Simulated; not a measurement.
# What passes: H₂ in line between two Cu chains

The transmission of H₂ in line between two Cu chains, at zero bias (PBE). The grey steps count the channels that the perfect lead has open at each energy, the most that could pass. Where they leave the plot they lie above its upper end. Both spins are treated alike.

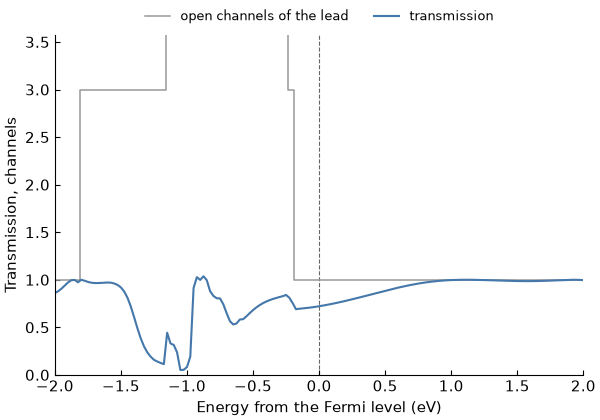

At the Fermi level the lead offers one channel for each spin, of which 0.721 gets through. That makes a conductance of 0.721 G₀ (G₀ = 2e²/h). Within this window the smallest share passes near −1.1 eV: 0.051 of four channels. From 0.7 to 2.0 eV over 95 % of what the lead offers passes. The leads are straight, evenly spaced chains, which a free chain of such atoms needn't be. Between the leads the chain isn't straight: an atom stands 1.0 Å off the axis.

Unless a measurement is named, the values are calculated.

Cost of the run (SCF and transmission, PBE, Cu6H, 14 atoms, k-mesh 1×1×3, cutoff 420 eV): 1.7 min of wall time on 4 threads of Arm Neoverse V1, shared host.
